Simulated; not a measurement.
# Pt on the C site in C: how the atoms around it move

Pt on the C site in C, a crystal with space group Fd3̄m: charge state −1, in a supercell of 128 atoms whose total spin moment was set to 1 μB. The atoms were relaxed with PBEsol.

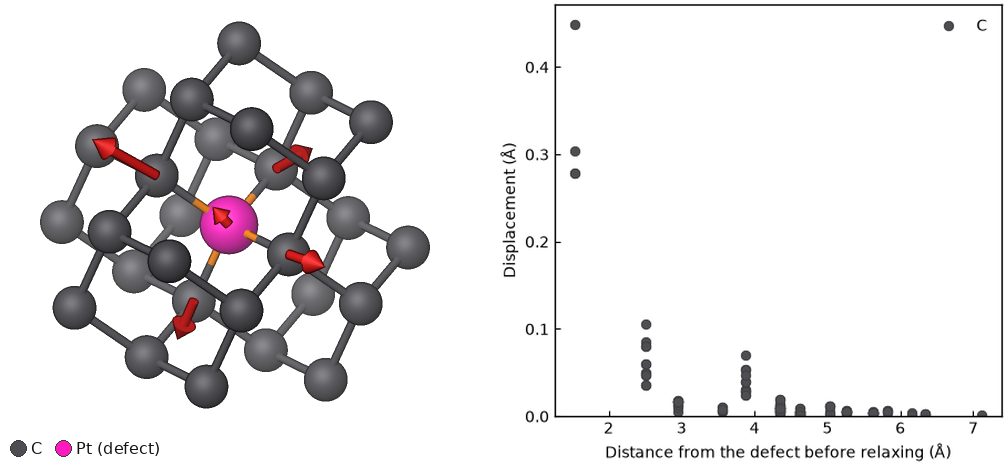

Left: the surroundings of the defect before relaxing, with arrows 3 times as long as the displacements. Right: how far each other atom moves.

The nearest neighbours of the Pt atom are four C. Their distance from it grows from 1.54 to 1.87 Å on average. Pt itself leaves the site's centre by 0.14 Å. The largest displacement of another atom is 0.45 Å; beyond 5.0 Å, half the shortest distance between a defect and its periodic image, no atom moves by more than 0.01 Å.

Measured cost: 10 min on 4 threads of Arm Neoverse V1, shared host (relaxation of atoms, PBEsol, spin-polarised, PtC127, 128 atoms, charge -1, k-mesh 1×1×1, cutoff 420 eV).
